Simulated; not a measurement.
# CH6OSSi2: molecular dynamics, part 2 of 2

Aim: follow the molecule's vibrations and see whether its bonds hold. The start is relaxed first. Runs: 400 steps of 1 fs under a Nosé-Hoover thermostat at 300 K; 400 steps of 0.5 fs under a Langevin thermostat at 700 K. SMILES of the start: O=C([SiH3])S[SiH3].

RKS B3LYP/STO-3G. The steps go on from the part before.

**8. Run 2**

400 steps of 0.5 fs under a Langevin thermostat at 700 K, starting from the last frame of an earlier run, with new velocities.

input.yaml reads:

```yaml
crystal:
  periodic: [false, false, false]
  atoms:
    - { symbol: O, position_ang: [-0.746758, 0.153841, 1.220625] }
    - { symbol: C, position_ang: [0.23404, -0.252714, 0.546976] }
    - { symbol: Si, position_ang: [1.322489, -1.604586, 1.212973] }
    - { symbol: S, position_ang: [0.53621, 0.459686, -1.132942] }
    - { symbol: Si, position_ang: [-1.373076, 1.34273, -1.490714] }
    - { symbol: H, position_ang: [2.027392, -1.108337, 2.308348] }
    - { symbol: H, position_ang: [2.146979, -2.077553, 0.151322] }
    - { symbol: H, position_ang: [0.470029, -2.713224, 1.737383] }
    - { symbol: H, position_ang: [-2.500576, 0.433125, -1.144127] }
    - { symbol: H, position_ang: [-1.517316, 1.908563, -2.808935] }
    - { symbol: H, position_ang: [-1.402199, 2.478123, -0.607612] }
basis:
  gaussian: { orbitals: STO-3G }
hamiltonian:
  xc: b3lyp
md:
  timestep: 0.5
  n_steps: 400
  ensemble: nvt_langevin
  temperature: 700.0
  initial_velocities: maxwell_boltzmann
  seed: 335093
  friction: 0.01
scf:
  lower_state_search: "off"
```

Run with:

```
$ dft run input.yaml --threads 1 --pin off --max-ram 2048MiB --backend cpu --events-out ev --progress --plain --runs-dir out
```

The log of the run, cut to the lines that bear on the results:

```text
Warning: RAYON_NUM_THREADS=1 ignored (pool sized by the plan → 1); use --threads N
[...]
Functional definition: B3LYP
[...]
577 factors; integrals over basis functions are off by at most 1.0e-5 eV
[...]
mean field -29428.74544391 eV, -1081.4864475436 hartree, gradient 8.1e-6 eV, S^2 0.000000; 0 other end points of the search recorded, 0 dependent functions left out
[...]
reference -29428.74564847 eV, -1081.4864550610 hartree; 32, 32 occupied and 11, 11 virtual orbitals, 577 factors
md step     0: t =     0.00 fs  T =   636.4 K  F+E_penalty+E_count = -29428.74544391 eV  E_kin = 0.904820 eV  (13 SCF iters)
[...]
md step    24: t =    12.00 fs  T =   687.0 K  F+E_penalty+E_count = -29428.62934808 eV  E_kin = 0.976747 eV  (20 SCF iters)
[...]
md step    48: t =    24.00 fs  T =   602.6 K  F+E_penalty+E_count = -29428.36093174 eV  E_kin = 0.856821 eV  (21 SCF iters)
[...]
md step    72: t =    36.00 fs  T =   482.0 K  F+E_penalty+E_count = -29428.28756748 eV  E_kin = 0.685324 eV  (22 SCF iters)
[...]
md step    96: t =    48.00 fs  T =   507.0 K  F+E_penalty+E_count = -29428.30720945 eV  E_kin = 0.720883 eV  (20 SCF iters)
md step    97: t =    48.50 fs  T =   557.7 K  F+E_penalty+E_count = -29428.35790492 eV  E_kin = 0.792967 eV  (20 SCF iters)
md step    98: t =    49.00 fs  T =   622.3 K  F+E_penalty+E_count = -29428.40833331 eV  E_kin = 0.884793 eV  (21 SCF iters)
```

**9. More of the same log: dynamics from the last frame of an earlier run**

Output, continued, cut to the lines that bear on the results:

```text
md step    99: t =    49.50 fs  T =   632.2 K  F+E_penalty+E_count = -29428.44777392 eV  E_kin = 0.898897 eV  (21 SCF iters)
[...]
md step   131: t =    65.50 fs  T =   743.5 K  F+E_penalty+E_count = -29428.50723496 eV  E_kin = 1.057148 eV  (21 SCF iters)
[...]
md step   163: t =    81.50 fs  T =   785.9 K  F+E_penalty+E_count = -29428.41542704 eV  E_kin = 1.117388 eV  (21 SCF iters)
[...]
md step   195: t =    97.50 fs  T =   719.3 K  F+E_penalty+E_count = -29428.48140683 eV  E_kin = 1.022705 eV  (22 SCF iters)
[...]
md step   227: t =   113.50 fs  T =   729.7 K  F+E_penalty+E_count = -29428.15398312 eV  E_kin = 1.037575 eV  (22 SCF iters)
md step   228: t =   114.00 fs  T =   754.1 K  F+E_penalty+E_count = -29428.24419385 eV  E_kin = 1.072224 eV  (22 SCF iters)
md step   229: t =   114.50 fs  T =   815.6 K  F+E_penalty+E_count = -29428.33405769 eV  E_kin = 1.159673 eV  (22 SCF iters)
```

**10. The log goes on: dynamics from the last frame of an earlier run**

Output, continued, cut to the lines that bear on the results:

```text
md step   230: t =   115.00 fs  T =   868.1 K  F+E_penalty+E_count = -29428.39150249 eV  E_kin = 1.234305 eV  (22 SCF iters)
[...]
md step   256: t =   128.00 fs  T =   680.7 K  F+E_penalty+E_count = -29428.16027081 eV  E_kin = 0.967866 eV  (20 SCF iters)
[...]
md step   282: t =   141.00 fs  T =   747.2 K  F+E_penalty+E_count = -29428.59324282 eV  E_kin = 1.062363 eV  (21 SCF iters)
[...]
md step   308: t =   154.00 fs  T =   636.8 K  F+E_penalty+E_count = -29428.45528382 eV  E_kin = 0.905407 eV  (21 SCF iters)
[...]
md step   399: t =   199.50 fs  T =   471.4 K  F+E_penalty+E_count = -29428.41139656 eV  E_kin = 0.670224 eV  (22 SCF iters)
[...]
md step   400: t =   200.00 fs  T =   453.7 K  F+E_penalty+E_count = -29428.37603048 eV  E_kin = 0.645157 eV  (22 SCF iters)
Total energy: -29428.37623080 eV, -1081.4728792121 hartree
[...]
Atom 2 at     1.280807    -1.341823     0.669237 Å, force    -0.444550     3.055431     2.000938 eV/Å
Atom 3 at     0.217127     0.530513    -1.455594 Å, force    -0.432334     1.669503     1.017660 eV/Å
Atom 4 at    -0.862648     2.442371    -1.567495 Å, force    -2.830504    -1.865683    -1.249548 eV/Å
Atom 5 at     2.495411    -1.311084    -0.013445 Å, force     0.990337    -0.212459    -1.202565 eV/Å
Atom 6 at     0.383847    -2.356751     0.335890 Å, force    -0.694432    -1.144869    -0.423492 eV/Å
Atom 7 at     1.694334    -1.366071     2.047189 Å, force    -0.239538    -0.414320     0.269079 eV/Å
Atom 8 at    -2.397699     2.152855    -1.297444 Å, force     2.569514     0.570904    -0.422510 eV/Å
Atom 9 at    -0.780130     2.952588    -2.975472 Å, force     0.135866    -0.236939     1.262575 eV/Å
Atom 10 at    -0.417377     3.347417    -0.572976 Å, force     0.411692     0.644981     0.350837 eV/Å
Dipole moment:     0.117733    -0.107978    -0.189087 e Å
Checks for a lower state left out: stability, starts, cluster_reference, orbital_swaps, neighbouring_geometries, increment
```

Wall time 7.3 min (1 thread of Intel Xeon 6975P-C (Granite Rapids), shared host); peak memory 0.12 GiB.

**11. Frames and traces**

One step in 29; energies are changes from step 0:

```csv
time (fs),T (K),potential energy change (meV/atom)
0.0,636,0.0
14.5,614,20.3
29.0,650,27.7
43.5,514,35.9
58.0,584,32.8
72.5,607,53.0
87.0,595,50.3
101.5,779,16.7
116.0,886,35.9
130.5,436,77.1
145.0,616,26.0
159.5,681,32.7
174.0,643,23.3
188.5,593,21.4
200.0,454,33.6
```

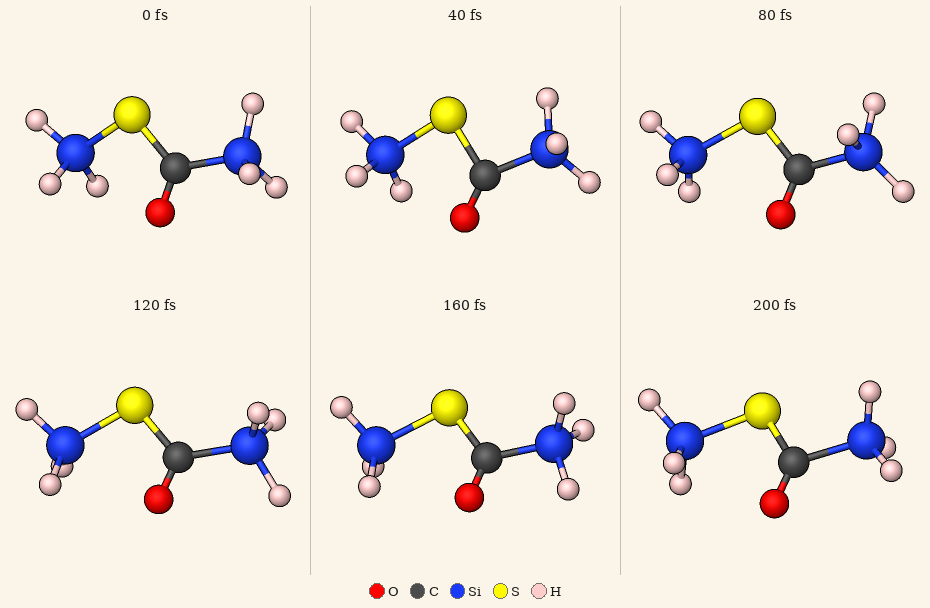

The system at six times, viewed from a chosen angle. Sticks join atoms within a bonding distance in each frame.

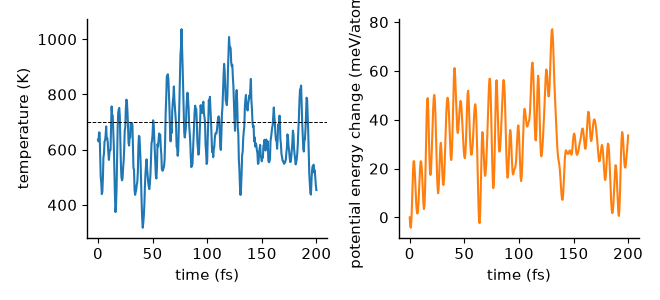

Traces against time; each panel has its own scale. The dashed line is the set temperature.

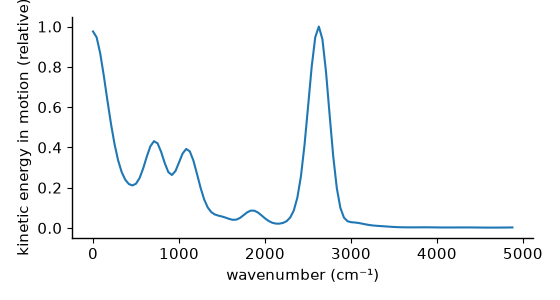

Power spectrum of the mass-weighted velocities; a run of 200 fs resolves no finer than about 330 cm⁻¹.

Maxima of the velocity power spectrum (cm⁻¹, relative height; resolution about 330 cm⁻¹): 710 (43), 1080 (39), 2630 (100).

**12. Frames from the trajectory**

Extended XYZ, with forces in eV/Å:

```xyz
11
time_fs=25.0 T=681 dE=0.1958
O    -0.958    0.192    1.153    3.134   -0.626   -1.875
C     0.134   -0.181    0.520   -3.193   -0.158    2.225
Si    1.331   -1.536    1.012   -1.060   -1.258    0.946
S     0.575    0.334   -1.098   -0.294    1.106   -0.712
Si   -1.235    1.441   -1.399   -0.974   -0.437   -1.166
H     2.270   -0.914    1.842    1.133    0.277    0.782
H     1.921   -2.148   -0.121    0.487   -0.002   -0.688
H     0.665   -2.637    1.700    0.109    0.433    0.081
H    -2.401    0.596   -1.023    0.775    0.651   -0.270
H    -1.196    1.519   -2.881   -0.324    0.414    0.895
H    -1.350    2.757   -0.767    0.208   -0.401   -0.217
11
time_fs=50.0 T=657 dE=0.2737
O    -0.975    0.240    1.057    0.123   -0.009    0.199
C     0.038   -0.184    0.468    2.269   -1.426   -0.681
Si    1.407   -1.579    0.854   -2.384    0.293   -0.396
S     0.589    0.340   -1.207   -1.234    0.754    0.190
Si   -1.158    1.573   -1.432   -1.685    0.249   -1.916
H     2.600   -1.071    1.323    1.492    0.913    1.031
H     1.768   -2.211   -0.368   -0.126   -0.232   -0.597
H     0.842   -2.562    1.698   -0.109   -0.587    0.720
H    -2.370    0.864   -0.968    0.775    0.403    0.063
H    -1.544    1.817   -2.884    0.951   -0.112    1.455
H    -1.002    2.856   -0.761   -0.073   -0.247   -0.069
11
time_fs=75.0 T=856 dE=0.3665
O    -0.782    0.256    1.003   -0.601   -0.011    0.306
C     0.093   -0.283    0.291   -0.003    0.466    0.188
Si    1.377   -1.577    0.816   -0.399    2.496    0.896
S     0.475    0.368   -1.360   -0.342    0.142   -0.652
Si   -1.133    1.803   -1.552   -2.753   -0.625   -0.474
H     2.426   -0.727    1.248    0.925    0.308   -0.089
H     1.682   -2.165   -0.378    0.743   -1.789   -1.611
H     1.057   -2.225    2.007   -0.667   -1.410    0.769
H    -2.558    1.261   -1.141    2.487    0.710   -0.442
H    -1.341    2.162   -2.994    0.580   -0.262    1.154
H    -0.871    3.008   -0.793    0.030   -0.024   -0.045
11
time_fs=100.0 T=557 dE=0.3821
O    -0.690    0.321    0.970    0.490   -0.055   -1.134
C     0.143   -0.175    0.149   -0.027   -0.716    1.281
Si    1.320   -1.617    0.803   -1.020    4.327    1.566
S     0.412    0.399   -1.542   -0.802    0.919    0.072
Si   -1.127    1.990   -1.606   -1.177   -1.725   -0.062
H     2.546   -0.997    1.132    1.017    0.360   -0.273
H     1.535   -2.666    0.021    0.383   -3.132   -2.261
H     0.836   -1.867    2.098   -0.724   -0.850    0.782
H    -2.521    1.298   -1.366    2.135    1.247   -0.678
H    -0.942    2.589   -2.955   -0.422   -0.318    0.916
H    -0.972    2.988   -0.561    0.147   -0.057   -0.207
11
time_fs=125.0 T=708 dE=0.6665
O    -0.510    0.547    0.926   -1.757    1.160    2.080
C     0.201   -0.123    0.187    1.398   -0.225   -1.288
Si    1.245   -1.642    0.868   -0.605    2.390    0.235
S     0.271    0.467   -1.601    0.849   -1.409    0.457
Si   -1.096    2.095   -1.566   -1.435    0.246   -0.617
H     2.620   -1.505    0.825    1.828    0.774   -0.030
H     1.014   -2.531   -0.099   -0.851   -2.922   -2.203
H     0.959   -2.093    2.176   -0.695   -0.117    0.692
H    -2.573    1.604   -1.852    2.404    1.037    0.328
H    -0.485    3.012   -2.563   -0.908   -0.676    0.201
H    -1.030    2.887   -0.356   -0.229   -0.259    0.145
11
time_fs=150.0 T=558 dE=0.3672
O    -0.378    0.757    1.081    1.321   -1.304   -2.021
C     0.238    0.046    0.194   -1.482    0.637    1.277
Si    1.179   -1.544    0.710   -0.688    2.155    1.761
S     0.216    0.403   -1.582   -0.432    0.931    0.373
Si   -1.027    2.198   -1.502   -1.433    0.151   -1.882
H     2.549   -1.329    0.525    1.287    0.017   -0.196
H     0.797   -2.813    0.377   -0.744   -1.981   -1.516
H     0.815   -1.532    2.088    0.434    0.021    0.699
H    -2.467    1.868   -1.910    1.777    0.286    0.461
H    -0.509    3.201   -2.452   -0.181   -0.785    0.104
H    -1.101    2.977   -0.318    0.141   -0.129    0.939
11
time_fs=175.0 T=597 dE=0.2924
O    -0.196    0.915    1.152   -0.873    0.628   -0.485
C     0.183    0.167    0.210    0.739    0.349    2.414
Si    1.160   -1.353    0.682   -0.326   -0.220   -0.234
S     0.183    0.531   -1.519    0.434   -1.105   -1.358
Si   -0.955    2.261   -1.503   -2.599    1.794   -1.519
H     2.419   -1.193    0.076    1.145   -0.143   -0.162
H     0.461   -2.397    0.100   -0.551   -1.538   -0.961
H     1.158   -1.690    2.059    0.293    0.366    0.793
H    -2.471    2.035   -1.643    1.934    0.130    0.255
H    -0.555    3.121   -2.649   -0.197   -0.659    0.739
H    -0.689    2.958   -0.293    0.003    0.399    0.518
11
time_fs=200.0 T=454 dE=0.3694
O    -0.277    1.129    1.235    0.430    0.150   -0.235
C     0.343    0.417    0.416    0.104   -2.217   -1.368
Si    1.281   -1.342    0.669   -0.445    3.055    2.001
S     0.217    0.530   -1.456   -0.432    1.669    1.018
Si   -0.863    2.442   -1.567   -2.830   -1.866   -1.250
H     2.495   -1.311   -0.013    0.990   -0.212   -1.203
H     0.384   -2.357    0.336   -0.694   -1.145   -0.423
H     1.694   -1.366    2.047   -0.239   -0.414    0.269
H    -2.398    2.153   -1.297    2.570    0.571   -0.422
H    -0.780    2.953   -2.975    0.136   -0.237    1.263
H    -0.417    3.347   -0.573    0.412    0.645    0.351
```

On run 2: Against a set 700 K the second half averages 664 K with a spread of 113 K. No bond forms or breaks.

**13. Outcome**

This closing draws on all 2 parts.

| quantity | value |
| --- | --- |
| relaxation of the start | 5 moves, 0.779 eV lower |
| run 1: length | 400 steps of 1 fs |
| run 1: temperature, first and last step | 300 and 233 K |
| run 1: temperature, second half | mean 307 K, from 136 to 560 K |
| run 1: potential energy, second half | +33 meV/atom from this run's first step |
| run 1: largest change of the conserved energy | 1.62 meV/atom |
| run 1: bonds formed or broken | 0 |
| run 2: length | 400 steps of 0.5 fs |
| run 2: temperature, first and last step | 636 and 454 K |
| run 2: temperature, second half | mean 664 K, from 436 to 1008 K |
| run 2: potential energy, second half | +32 meV/atom from this run's first step |
| run 2: bonds formed or broken | 0 |

**Reading.** Mean temperatures of the second halves: 307 K, 664 K. No bond formed or broke in any run. Averages from a run of 200 fs with 11 atoms are rough. The nuclei move classically, without zero-point motion, which matters most for hydrogen. In so small a basis the energies are only a sketch.
